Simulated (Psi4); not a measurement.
**C2H6Se (dimethyl selenide) at wB97X/cc-pVDZ**

What is the vertical singlet–triplet gap of C2H6Se (dimethyl selenide) at wB97X/cc-pVDZ? 

The results are computed with Psi4 1.11.

1 further run of the same task is left out (set aside as unsound or not needed).

## (1) The system as given

C2H6Se: 9 atoms, total charge 0, spin state singlet. As SMILES, `C[Se]C`. The shape is that of a PBE0-D4/def2-TZVP optimisation.

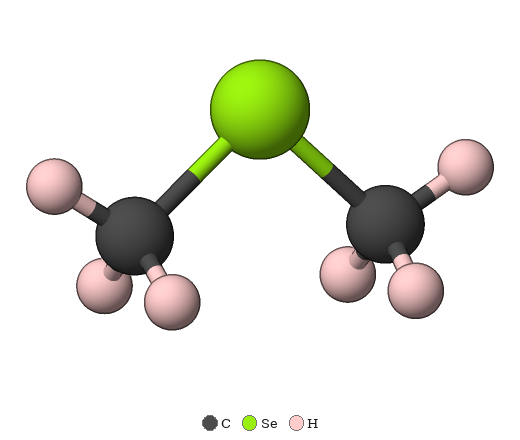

The structure, seen from a chosen angle (carbon dark grey, selenium green, hydrogen pink).

## (2) The energy at wB97X/cc-pVDZ

File calc.inp:

```
memory 1600 MB

molecule geom {
  0 1
  C     -0.594400     0.668400    -1.138000
  Se     1.137100     0.569700    -0.268200
  C      0.625700    -0.672800     1.131400
  H     -0.892600    -0.313800    -1.503200
  H     -0.489400     1.349300    -1.982000
  H     -1.343000     1.060700    -0.450400
  H     -0.158200    -0.242200     1.753800
  H      0.291600    -1.615500     0.699100
  H      1.511500    -0.850200     1.740300
  units angstrom
  symmetry c1
  no_reorient
  no_com
}

set basis cc-pVDZ
set reference rks
set puream true
set e_convergence 1e-09
set d_convergence 1e-08
set scf_type pk
set dft_radial_points 99
set dft_spherical_points 590

energy_value, wavefunction = energy("wb97x", return_wfn=True)
oeprop(wavefunction, "DIPOLE", "WIBERG_LOWDIN_INDICES", "MULLIKEN_CHARGES", title="WB97X")
```

Launch:

```console
$ psi4 -i calc.inp -o calc.out -n 1
```

calc.out:

```text
[...]
  Running in c1 symmetry.
[...]
  Nuclear repulsion =  187.068899557279138
[...]
  Multiplicity = 1
[...]
  Nalpha       = 26
  Nbeta        = 26
[...]
    Number of basis functions: 85
[...]
   @RKS iter   1: -2481.05244273281551   -2.71249e+00   1.02558e-02 ADIIS/DIIS
[...]
   @RKS iter  10: -2481.35275784148735   -2.77396e-11   8.59454e-09 DIIS
[...]
    Orbital Energies [Eh]
    ---------------------
    Doubly Occupied:
       1A   -453.691797     2A    -58.102625     3A    -52.157665
       4A    -52.156462     5A    -52.153778     6A    -10.288739
       7A    -10.288718     8A     -7.910545     9A     -5.860082
      10A     -5.855329    11A     -5.844829    12A     -2.218783
      13A     -2.218573    14A     -2.209741    15A     -2.205954
      16A     -2.204216    17A     -0.901950    18A     -0.826395
      19A     -0.711707    20A     -0.541977    21A     -0.541034
      22A     -0.521984    23A     -0.513938    24A     -0.444118
      25A     -0.397149    26A     -0.300606
[...]
  @RKS Final Energy: -2481.35275784148735
   => Energetics <=
    Nuclear Repulsion Energy =            187.0688995572791384
    One-Electron Energy =               -3821.9103727149972656
    Two-Electron Energy =                1231.2553519580849297
    DFT Exchange-Correlation Energy =     -77.7666366418537791
    Empirical Dispersion Energy =           0.0000000000000000
    VV10 Nonlocal Energy =                  0.0000000000000000
    Total Energy =                      -2481.3527578414873460
[...]
 Multipole Moments:
 ------------------------------------------------------------------------------------
     Multipole            Electronic (a.u.)      Nuclear  (a.u.)        Total (a.u.)
 ------------------------------------------------------------------------------------
 L = 1.  Multiply by 2.5417464519 to convert [e a0] to [Debye]
 Dipole X            :        -71.8650393           71.3732550           -0.4917843
 Dipole Y            :        -35.6485314           35.3977829           -0.2507485
 Dipole Z            :         16.9362346          -16.8200743            0.1161603
 Magnitude           :                                                    0.5641097
[...]
  Mulliken Charges: (a.u.)
   Center  Symbol    Alpha    Beta     Spin     Total
       1     C     3.09814  3.09814  0.00000 -0.19629
       2    SE    17.00175 17.00175  0.00000 -0.00350
       3     C     3.09816  3.09816  0.00000 -0.19632
       4     H     0.46771  0.46771  0.00000  0.06457
       5     H     0.46556  0.46556  0.00000  0.06887
       6     H     0.46770  0.46770  0.00000  0.06461
       7     H     0.46770  0.46770  0.00000  0.06461
       8     H     0.46771  0.46771  0.00000  0.06459
       9     H     0.46557  0.46557  0.00000  0.06887
   Total alpha = 26.00000, Total beta = 26.00000, Total charge = -0.00000
[...]
```

Run time: 33 s. Hardware: 1 thread of Intel Xeon Platinum 8488C (Sapphire Rapids), shared host; peak memory 1.2 GiB.

## (3) The triplet: energy and gradient at U-wB97X/cc-pVDZ

File input.in:

```
memory 1600 MB

molecule geom {
  0 3
  C     -1.12325321     1.26309294    -2.15050833
  Se     2.14880758     1.07657697    -0.50682455
  C      1.18240164    -1.27140774     2.13803614
  H     -1.68676954    -0.59299606    -2.84063631
  H     -0.92483197     2.54980746    -3.74543718
  H     -2.53790219     2.00443250    -0.85113265
  H     -0.29895467    -0.45769167     3.31420168
  H      0.55104414    -3.05285255     1.32110753
  H      2.85632104    -1.60664515     3.28869037
  units au
  symmetry c1
  no_reorient
  no_com
}

set {
  basis                cc-pVDZ
  reference            uks
  puream               true
  e_convergence        1e-09
  d_convergence        1e-08
  scf_type             pk
  dft_radial_points    99
  dft_spherical_points 590
  maxiter              200
}

energy_value, wavefunction = gradient("wb97x", return_wfn=True)
```

Launch:

```console
$ psi4 input.in input.out -n 1
```

input.out, cut to the lines that bear on the results:

```text
[...]
  Running in c1 symmetry.
[...]
  Nuclear repulsion =  187.068899508428473
[...]
  Multiplicity = 3
[...]
  Nalpha       = 27
  Nbeta        = 25
[...]
    Number of basis functions: 85
[...]
   @UKS iter   1: -2480.86641757958341   -2.52647e+00   1.02561e-02 DIIS/ADIIS
[...]
   @UKS iter  15: -2481.17658516759275   -2.50111e-11   6.21298e-09 DIIS
[...]
   @S^2 Observed:                2.005366401E+00
[...]
  @UKS Final Energy: -2481.17658516759275
   => Energetics <=
    Nuclear Repulsion Energy =            187.0688995084284727
    One-Electron Energy =               -3820.5035445512730803
    Two-Electron Energy =                1230.0316375636050452
    DFT Exchange-Correlation Energy =     -77.7735776883534555
    Empirical Dispersion Energy =           0.0000000000000000
    VV10 Nonlocal Energy =                  0.0000000000000000
    Total Energy =                      -2481.1765851675932026
[...]
 Multipole Moments:
 ------------------------------------------------------------------------------------
     Multipole            Electronic (a.u.)      Nuclear  (a.u.)        Total (a.u.)
 ------------------------------------------------------------------------------------
 L = 1.  Multiply by 2.5417464519 to convert [e a0] to [Debye]
 Dipole X            :        -71.7511027           71.3732551           -0.3778476
 Dipole Y            :        -35.5904404           35.3977827           -0.1926577
 Dipole Z            :         16.9095161          -16.8200744            0.0894417
 Magnitude           :                                                    0.4334577
[...]
  -Total Gradient:
     Atom            X                  Y                   Z
    ------   -----------------  -----------------  -----------------
       1        0.035665135827     0.010175596785     0.002019116335
       2       -0.086319683345    -0.044019871180     0.020369831561
       3        0.025800965954     0.021128884905    -0.016500487632
       4        0.007441868147     0.009731950352     0.002492083343
       5       -0.004922862194    -0.003335026576     0.002240159356
       6        0.010964760969    -0.001126090959    -0.005821056187
       7        0.010436361663    -0.000570887211    -0.006685800025
       8        0.006926687374     0.010220139246     0.001569825166
       9       -0.005980820654    -0.002197824537     0.000313662096
[...]
```

It took 1.7 min on 1 thread of Intel Xeon Platinum 8488C (Sapphire Rapids), shared host; peak memory 1.2 GiB.

## (4) Outcome

At wB97X/cc-pVDZ:

```
                                        quantity           value
                           singlet: total energy  -2481.35276 Eh
                          singlet: dipole moment          1.43 D
                            singlet: HOMO energy        -8.18 eV
                            singlet: LUMO energy         3.07 eV
                          singlet: HOMO–LUMO gap        11.25 eV
                           triplet: total energy  -2481.17659 Eh
                          triplet: dipole moment          1.10 D
     triplet: HOMO energy (highest over α and β)        -3.51 eV
      triplet: LUMO energy (lowest over α and β)        -1.92 eV
                                   triplet: ⟨S²⟩           2.005
               triplet: largest force on an atom      5.092 eV/Å
vertical energy of the triplet above the singlet        4.794 eV
```

**Reading.** At this shape the triplet lies 4.79 eV (111 kcal/mol) above the singlet.
